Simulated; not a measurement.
CH$_{5}$BFNO

```xyz
10

B    -0.4558    0.1491    1.3297
N     0.5166    0.1272    0.1137
C    -0.0156   -0.0651   -1.2327
O    -0.1031   -0.9095    1.9957
H     0.6712   -0.8352    0.9159
F    -1.3842    1.0846    1.4809
H     1.2470    0.8299    0.1344
H     0.7852   -0.3121   -1.9308
H    -0.5378    0.8261   -1.5893
H    -0.7235   -0.8952   -1.2175
```

A transition-state structure; geometry: PBE0-D4/def2-TZVP.

Method: RKS PBE0-D4/def2-TZVPP.

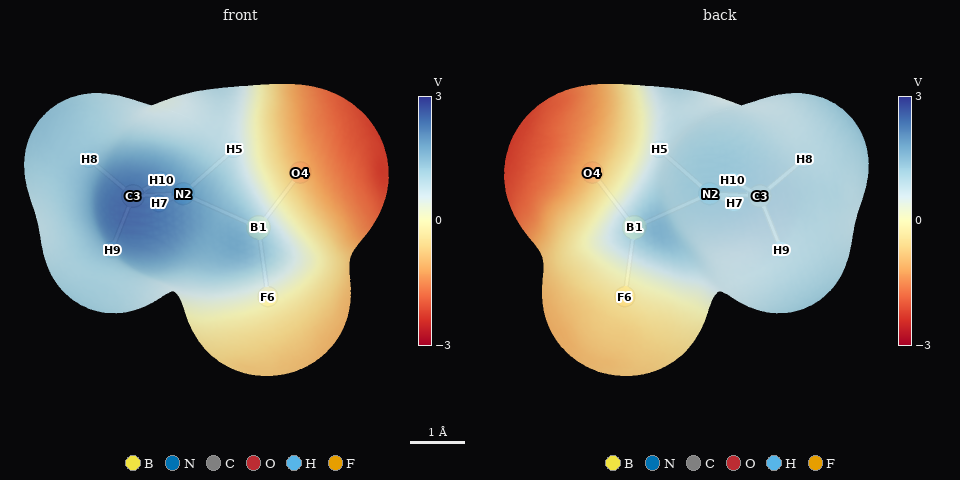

Figure 1. The molecular electrostatic potential painted on the density surface at 0.002 e/bohr³, seen from the front and from behind; red is negative and blue positive.

Describe the electrostatic potential map.

Answer. The most negative region (about −2.2 V) lies over O4, the most positive (about +2.5 V) over H7. O4 is a likely acceptor of a hydrogen bond.

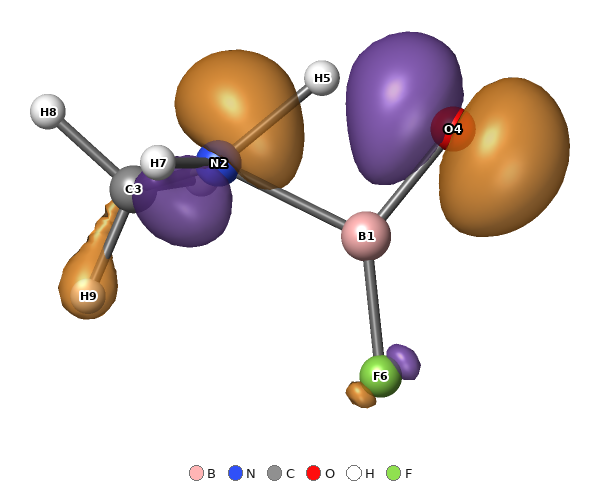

Figure 2. The HOMO at ±0.2 Å⁻³ᐟ² (orange and purple are the two phases), seen at a tilt.

Describe this orbital and give its energy.

Answer. It lies mainly on O4 (about 55 %), N2 (about 25 %) and B1 (about 5 %); largely a combination of lone pairs on O4 and N2. Its energy is −7.81 eV.

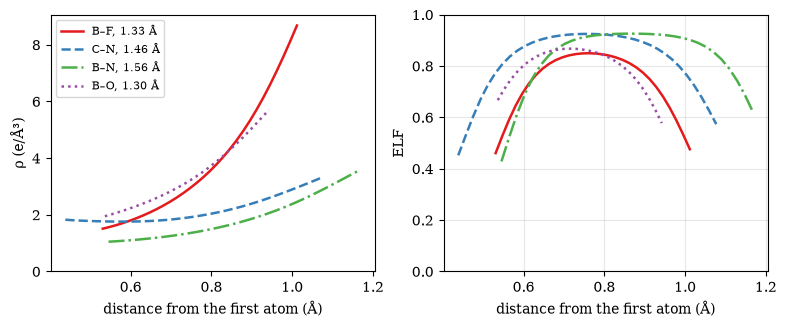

Figure 3. Total electron density and electron localisation function along straight lines between neighbouring atoms. The curves leave out the atomic cores.

Compare the contacts.

Answer. B–F (1.33 Å): ρ at the midpoint is about 2.2 e/Å³; the ELF peaks at about 0.85 between the atoms, as expected for a shared but strongly polarised pair.
C–N (1.46 Å): ρ at the midpoint is about 1.9 e/Å³; the ELF peaks at about 0.95 between the atoms, as expected for localised, covalent bonding.
B–N (1.56 Å): the density is about 1.4 e/Å³ at the midpoint; the ELF peaks at about 0.95 between the atoms: a polar covalent bond.
B–O (1.30 Å): the density is about 2.5 e/Å³ at the midpoint; the ELF peaks at about 0.85 between the atoms (a polar covalent bond).

Time and hardware: the PBE0-D4/def2-TZVPP run behind this (10 atoms in its input) took 3.2 s on 4 threads of Arm Neoverse N1. The command was `dft run in.yaml --threads 4 --pin off --events-out ev --progress --plain --max-ram 9574MiB`. The host was shared, and the program was a development build.
